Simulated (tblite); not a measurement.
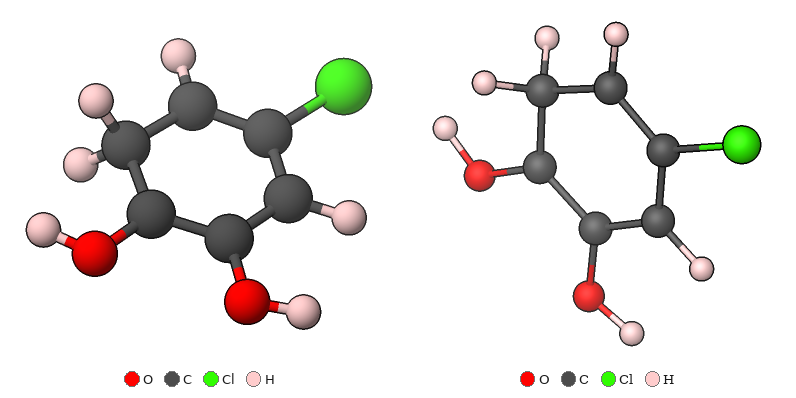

The same structure drawn twice, from different directions.

The species is neutral and a spin doublet. The computed structure is the end point of a GFN2-xTB optimisation. A GFN2-xTB frequency run at this geometry shows a minimum.

Which formula does it have?

Answer. C6H6ClO2, 15 atoms: 6 carbon, 6 hydrogen, 1 chlorine and 2 oxygen.

Which point group does it belong to?

Answer. Cs.

How many bonds of each kind are drawn?

Answer. 6 C–C, 4 C–H, 2 C–O, 2 O–H, 1 C–Cl. Sticks follow a distance rule.

Run time: the GFN2-xTB harmonic vibrations run behind this (15 atoms in its input) took 0.58 s of wall time on one thread of Arm Neoverse V1, with a peak memory of 0.18 GiB. The host was shared, so the time is rough.
